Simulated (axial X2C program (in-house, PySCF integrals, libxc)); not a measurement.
**SO⁺: relativistic diatomic calculation**

- system: SO⁺, single determinant with Ω = 1/2.
- method: PBE0, two-component X2C with atomic mean-field Coulomb and Gaunt terms, S dyall-av3z, O dyall-av3z (cores contracted) (axial X2C program (in-house, PySCF integrals, libxc))

The input:
```
{"zs": [16, 8], "q": 1, "bas": ["dyall-av3z", "dyall-av3z"], "levels": ["PBE0", "HF", "PBEsol"], "cc": true, "r0": 1.51, "thr": -2.0, "nmax": 90, "npts": 10, "nst": 2, "ntry": 6}
```

The line is the task of a batch: nuclear charges, charge, bases, the levels to run, a first guess of the distance and further settings. This report covers PBE0 with spin-orbit coupling. The log is that of the reference distance 1.427 Å, started from orbitals converged before.

The run was one of a batch that the task file lists, launched with:
```bash
python <driver script> task.json out
```

Output:
```
two-component X2C + atomic mean field  PBE0
basis functions 116  fitting functions 600  grid points 4346
iter        total energy     max residual
   1       -473.897008335     5.84e-05
   2       -473.897008343     3.09e-05
   3       -473.897008353     1.51e-05
converged
one-electron -739.71671910  Coulomb 252.19815645  exact exchange -8.24292619  xc functional -25.53722406  nuclear repulsion 47.46649124  atomic mean-field constant -0.06478670
```

The points of the curve:

| R (Å) | E (hartree) | dipole (D; origin at the first atom, positive when the second is positive) | highest filled (eV) | lowest empty (eV) |
| --- | --- | --- | --- | --- |
| 1.242 | −473.826783 | 0.03 | −15.57 | −12.78 |
| 1.299 | −473.867880 | 0.01 | −15.85 | −13.05 |
| 1.341 | −473.885502 | 0.00 | −16.05 | −13.25 |
| 1.384 | −473.894571 | 0.01 | −16.24 | −13.44 |
| 1.427 | −473.897008 | 0.02 | −16.42 | −13.63 |
| 1.477 | −473.893495 | 0.05 | −16.62 | −13.83 |
| 1.527 | −473.884902 | 0.08 | −16.80 | −14.02 |
| 1.591 | −473.868702 | 0.14 | −17.02 | −14.24 |
| 1.670 | −473.844097 | 0.34 | −17.20 | −14.47 |
| 1.784 | −473.808120 | 0.95 | −17.13 | −14.34 |

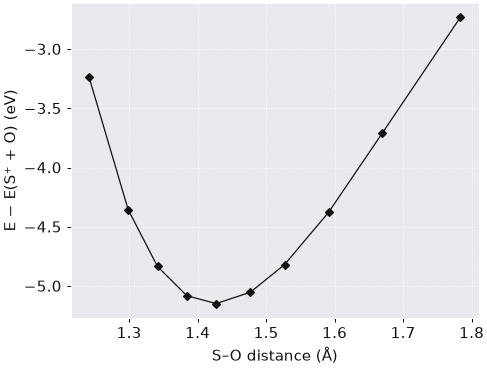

**Figure 1.** Energy at 10 bond lengths, for one set of occupations held fixed; the line joins the points. A polynomial of degree 6 through 9 points gives rₑ = 1.424 Å, ωₑ = 1399 cm⁻¹, ωₑxₑ = 5.9 cm⁻¹ and Bₑ = 0.7796 cm⁻¹. The minimum lies 5.15 eV below S⁺ + O, each computed as one determinant at the same level.

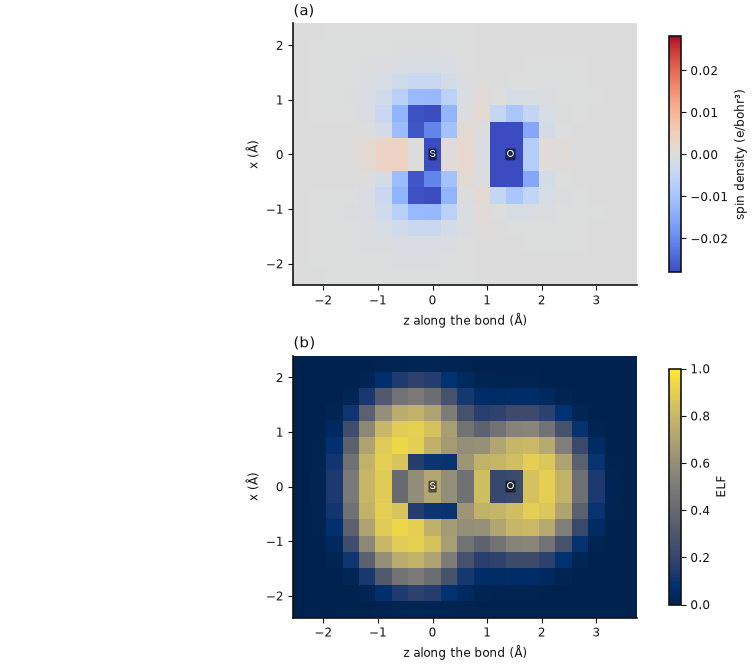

**Figure 2.** (a) spin density; (b) electron localisation function, in a plane that holds the axis, at 1.43 Å, on points 0.3 Å apart (one half computed, the other mirrored); the structure near the nuclei is finer than these points.

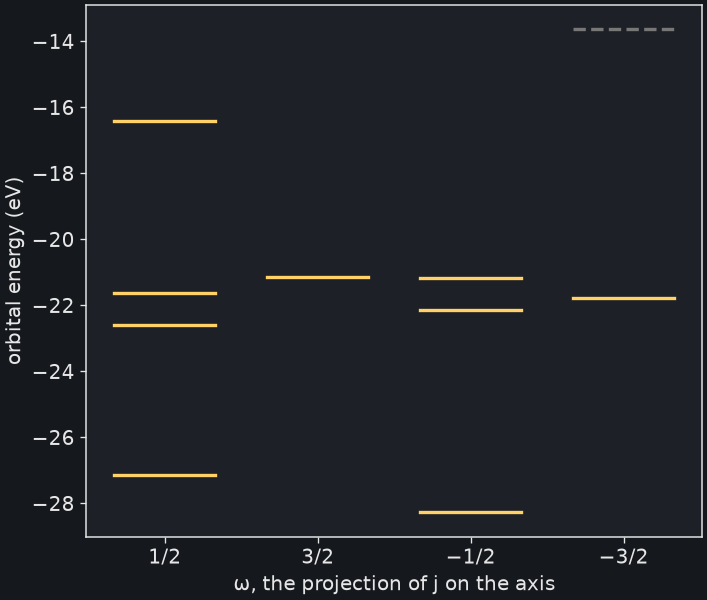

**Figure 3.** Orbital energies near the frontier at 1.43 Å, filled (solid) and empty (dashed). The highest filled spinor (1/2; 52 % S p, 27 % O p) lies at −16.42 eV, the lowest empty one (−3/2; 50 % S p, 28 % O p) at −13.63 eV.

Summary:

- outcome: converged
- bond length rₑ: 1.424 Å
- ωₑ: 1399 cm⁻¹
- energy at the minimum: −473.89702 hartree
- depth below the fragments: 5.15 eV
- hardware: 1 thread of INTEL XEON PLATINUM @ 2.30GHz (Emerald Rapids), 24 GiB of memory available, shared host
- wall time: 4 s
- peak memory: 0.62 GiB
